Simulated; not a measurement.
**What do other settings change for AlN/GaN superlattice along [0001] (64 atoms)?**

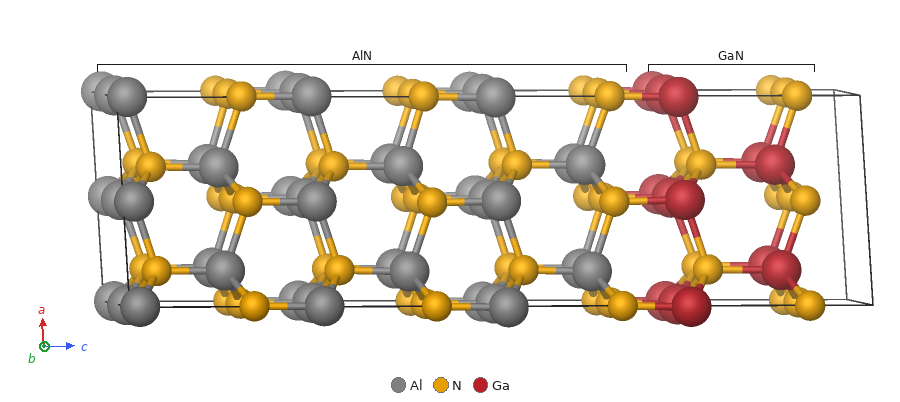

The cell (aluminium grey, nitrogen orange, gallium red). Bonds to atoms that aren't drawn are left out. Some periodic images of atoms are drawn too.

The cell holds 64 atoms: 24 Al, 32 N and 8 Ga. Cell: a = 6.378 Å, b = 6.378 Å, c = 19.950 Å, α = 90.0°, β = 90.0°, γ = 120.0°. It derives from AlN and GaN. Wurtzite lattice with in-plane constant 3.189 Å; 3 periods of AlN and 1 of GaN along [0001], 2 x 2 in-plane cells; the two parts stretched along z by 0.9492 and 1.0; every coordinate displaced by a Gaussian of 0.02 Å. Regions: AlN, 48 atoms (24 Al and 24 N); GaN, 16 atoms (8 Ga and 8 N).

Geometry: as built.

Reference run: Kohn-Sham DFT, PBE, PAW (set soft_2), plane waves, cutoff 420 eV, k-mesh 3×3×1, fermi-dirac smearing of 0.05 eV.

| Item | Value |
| --- | --- |
| r.m.s. force component | 0.7251 eV/Å |
| pressure | -0.176 GPa |
| gap (highest filled to lowest empty level) | 2.713 eV |
| SCF cycles | 9 |
| time | 36 s on 4 threads of INTEL XEON PLATINUM 8581C at 2.30GHz (Emerald Rapids), shared host |

**Question.** The same geometry is run again with each of these changes. How far do the results move, and how long does each run take?
- functional PBEsol
- cutoff 250 eV
- cutoff 600 eV
- own harder PAW set (1020 eV)
- functional r2SCAN (500 eV)
- accuracy high
- support functions medium
- Γ point alone

Differences are against the plane-wave reference (Kohn-Sham DFT, PBE, PAW (set soft_2), plane waves), whose r.m.s. force component is 0.725 eV/Å. Energies are set beside the reference only for runs with its functional, potentials and electron count. The program adds a Pulay correction for the finite basis to its stress, so pressure follows the cutoff otherwise than in a code without one. Times are for 4 threads of INTEL XEON PLATINUM 8581C at 2.30GHz (Emerald Rapids), shared host. The reference's time includes the DOS, ELF and grids, which some other runs skip.

```tsv
run	Δ force, r.m.s. (meV/Å)	share of r.m.s. force (%)	Δ energy (meV/atom)	Δ pressure (GPa)	Δ gap (eV)	cycles	time	host memory (GiB)
reference	-	-	-	-	-	9	36 s	3.4
functional PBEsol	36.4	5.02	-	-4.04	-0.0575	10	25 s	3.4
cutoff 250 eV	129	17.8	692	5.28	-0.328	10	13 s	1.9
cutoff 600 eV	0.322	0.0444	-2.85	-0.0147	0.002	9	41 s	5.3
own harder PAW set (1020 eV)	2.50	0.345	-	-0.0934	0.0153	11	3 min	6.6
functional r2SCAN (500 eV)	23.2	3.20	-	-5.02	0.494	9	41 s	5.1
accuracy high	0.019	0.0027	0	1.0e-4	0	12	26 s	3.5
support functions medium	0.773	0.107	-3.33	0.0146	0.0033	13	53 s	1.7
Γ point alone	134	18.5	315	1.32	-0.138	10	3.5 s	0.94
```

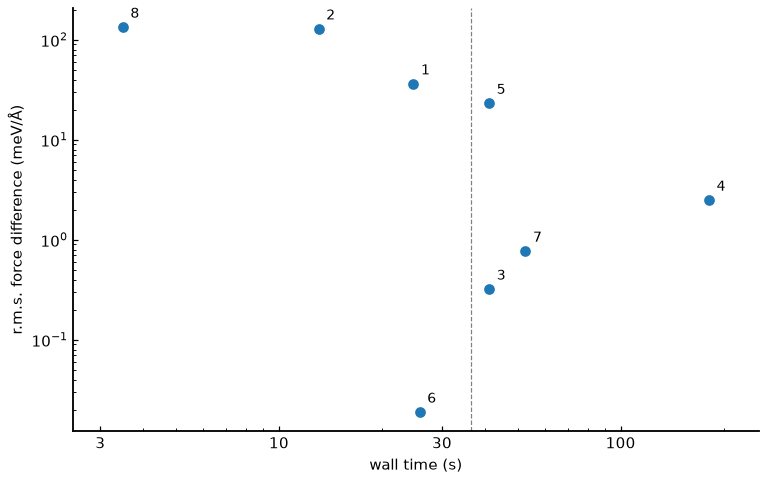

Force difference from the reference against wall time; the dashed line marks the reference's time. Points: 1 functional PBEsol; 2 cutoff 250 eV; 3 cutoff 600 eV; 4 own harder PAW set (1020 eV); 5 functional r2SCAN (500 eV); 6 accuracy high; 7 support functions medium; 8 Γ point alone.

Among the changes of functional, dispersion, potentials or spin set against this reference, functional PBEsol moves the forces most, by 36 meV/Å r.m.s. (5.0 %). Among numerical settings the force difference runs from 0.019 meV/Å (accuracy high) to 134 meV/Å (Γ point alone). At 64 atoms the run with support functions medium takes roughly 1.4 times the time of plane waves (whose run also made extra analyses, so the like-for-like ratio is larger), in 13 SCF cycles against 9. Differences between support functions and plane waves include what basis error the plane-wave run still has. The cell is under 6 Å thick along two periodic directions, so every atom has periodic images of itself close by, which move with it and show among its neighbours and in g(r).

[Logs are printed without paths, hosts, clocks, repeated set-up lines and the standing remarks that a program may print on its own settings, such as how far it seeks lower states.]

[Hosts, paths, dates, database ids (printed as entryN), source tags and the programs' standing remarks are cut or masked in the printed files.]
